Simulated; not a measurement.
# F₂H₄N₂Si (SMILES N[Si](N)(F)F): what the fields show

Input

```
crystal:
  periodic: [false, false, false]
  atoms:
    - {symbol: F, position_ang: [-1.422362, -0.756860, -3.284773]}
    - {symbol: F, position_ang: [-2.460485, -0.018712, -1.087606]}
    - {symbol: N, position_ang: [-2.209882, -2.621966, -1.323631]}
    - {symbol: N, position_ang: [0.131416, -1.120698, -1.199342]}
    - {symbol: Si, position_ang: [-1.481190, -1.144568, -1.714491]}
    - {symbol: H, position_ang: [-3.213558, -2.698871, -1.216608]}
    - {symbol: H, position_ang: [-1.773272, -3.504425, -1.556729]}
    - {symbol: H, position_ang: [0.812249, -0.512714, -1.637009]}
    - {symbol: H, position_ang: [0.388391, -1.379244, -0.255513]}
basis:
  gaussian:
    orbitals: def2-TZVPD
hamiltonian:
  xc: {name: PBE0}
output: {forces: true, orbitals: {seedname: orbitals}}
```

Run with:

```sh
dft run input.yaml --threads 1 --pin off --max-ram 2610MiB --events-out events.jsonl --progress --plain --runs-dir runs
```

Geometry: PBE0-D3(BJ)/def2-SVP.

All numbers below come from isolated molecule in a Gaussian basis; Kohn-Sham density functional theory, functional PBE0.

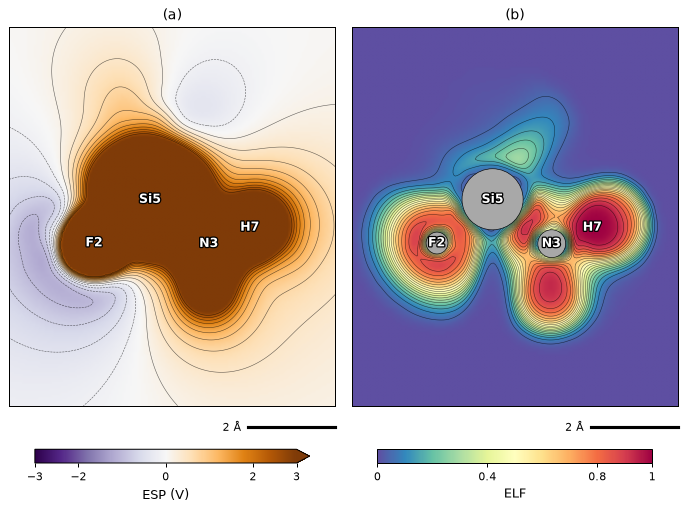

Figure 1. (a) electrostatic potential; (b) ELF on the plane of atoms F2, Si5 and N3. Grey discs cover the atomic cores in the ELF map.

Question: Read the bonding off the picture.

Answer: The plane passes through F, N, Si and H nuclei.
Si–F (1.62 Å): the ELF peaks at about 0.85 in the valence shell of F, 0.6 Å from its nucleus, and is about 0.55 at the midpoint.
Si–N (1.69 Å): the ELF peaks at about 0.90 between the atoms, as expected for a polar covalent bond.
N–H (1.01 Å): the ELF climbs to about 1 towards the hydrogen, as it does in any bond to H; a covalent bond by its length.
The ELF also peaks beside F2, away from the bonds: lone-pair regions.
In this plane, outside the dense part of the molecule, the potential is most negative (−1.2 V) near F2.

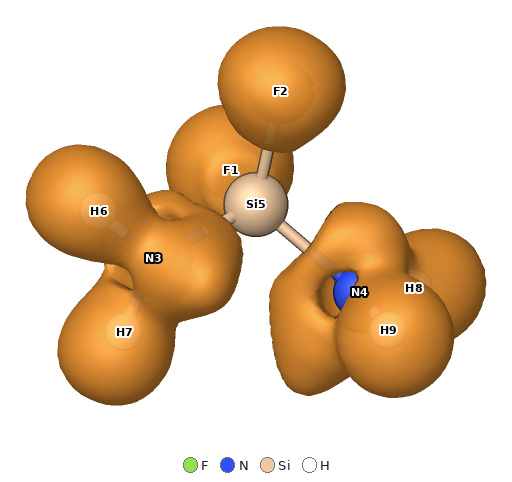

Figure 2. Isosurface of the ELF at 0.75 (orange), seen at a tilt. Core shells and regions of very low density are left out.

Question: What do the ELF domains correspond to?

Answer: The ELF exceeds this value in two regions wrapped around F (its lone pairs, merged into a ring or cap) and two joined regions spread over several atoms (H, N), in which their bonds and any lone pairs are merged.

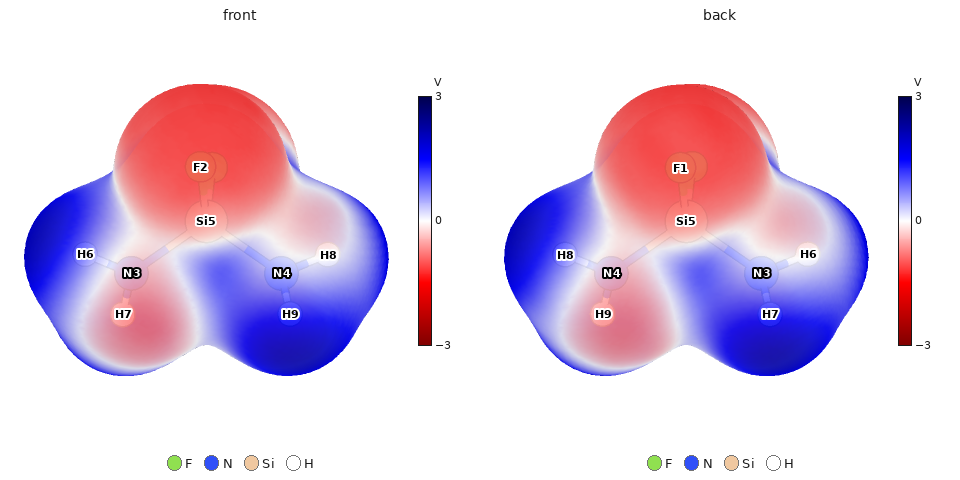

Figure 3. The electrostatic potential painted on the density surface at 0.002 e/bohr³, seen from the front and from behind; the colour scale runs from red (negative) to blue (positive).

Question: Which sites attract a positive test charge, and which a negative one?

Answer: A positive charge is drawn to the negative regions and a negative charge to the positive ones. The most negative region (about −1.1 V, or −25 kcal/mol for a unit charge) lies over F1 and F2, the most positive (about +2.1 V, or +48 kcal/mol for a unit charge) over H6, H7, H8 and H9.

Cost: the run behind this (9 atoms in its input) took 26 s of wall time on one thread of AMD EPYC (Zen 3). The host was shared, and the program was a development build.
